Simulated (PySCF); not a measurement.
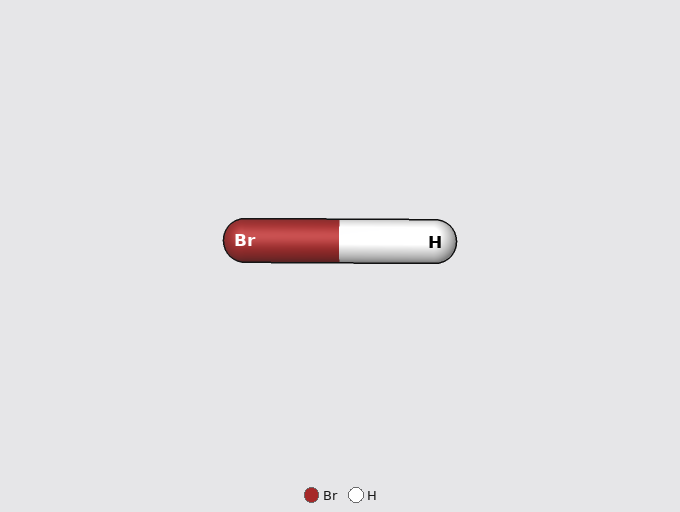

Source: calculation with PySCF.

The picture shows a molecular structure as a stick model.

What is the molecular formula?

HBr, 2 atoms: 1 hydrogen and 1 bromine.

Which point group does it belong to?

C∞v.

How many bonds of each kind are drawn?

1 Br–H. Sticks follow a distance rule.

Run time: the PBE0-D4/def2-TZVP relaxation behind this (2 atoms in its input) took 1.6 s of wall time on 4 threads of AMD EPYC 9B45. The host was shared with other jobs.
